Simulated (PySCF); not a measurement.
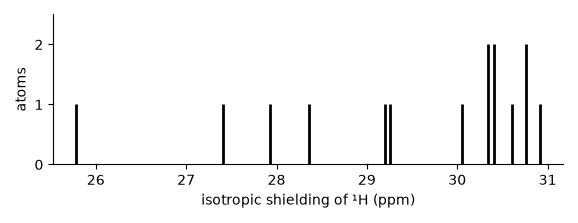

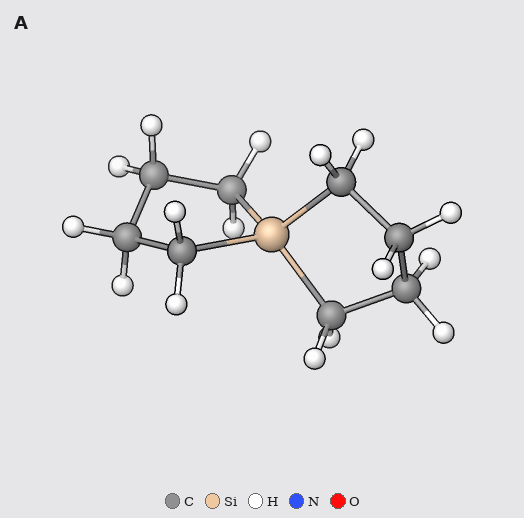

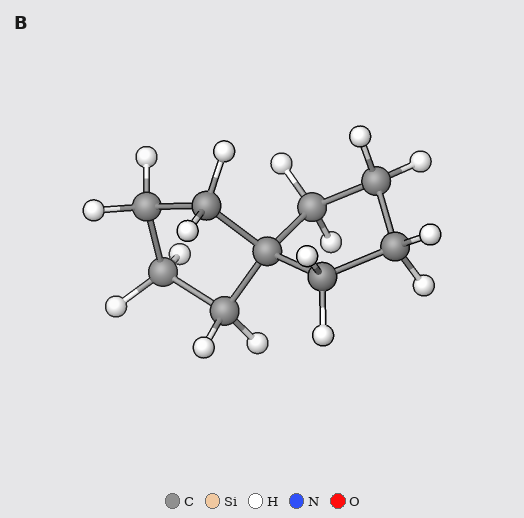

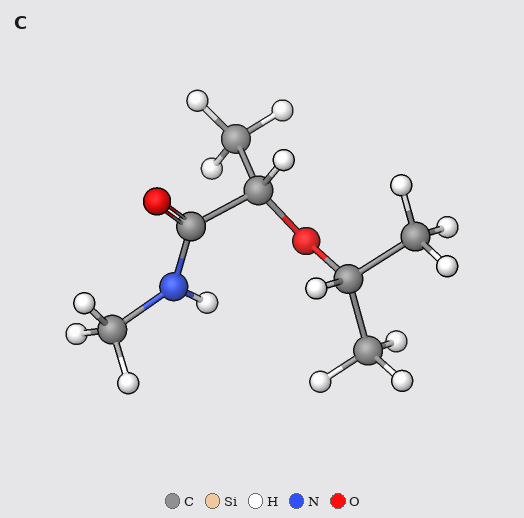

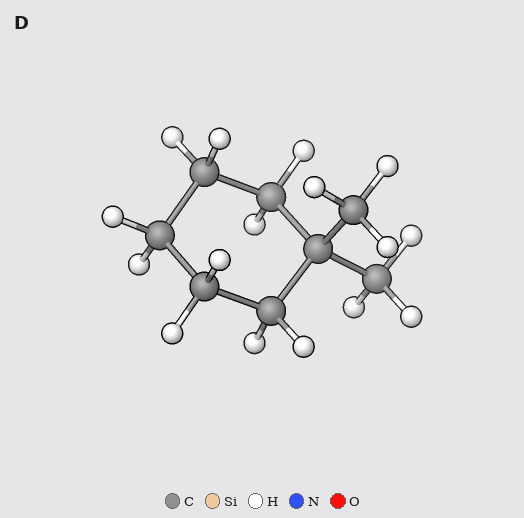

The sticks are computed shieldings of one of the molecules, for one fixed geometry (GFN2-xTB) with near-equal lines merged to their mean. Low shielding means a high chemical shift. Method: GIAO PBE0/pcSseg-1 NMR shielding, non-relativistic, gas phase (PySCF 2.14.0).

### Match the spectrum to a structure.

C, `CNC(=O)[C@H](C)OC(C)C`. Its 15 H atoms give lines at 25.78, 27.41, 27.93, 28.36, 29.20, 29.25, 30.05, 30.34 (2 atoms), 30.41 (2 atoms), 30.61, 30.76 (2 atoms), 30.91 ppm.

Timing: 4 timed runs behind this (PBE0/pcSseg-1 NMR shielding; inputs of 24 to 25 atoms) took 41 to 74 s of wall time each, on one thread (processor not recorded).
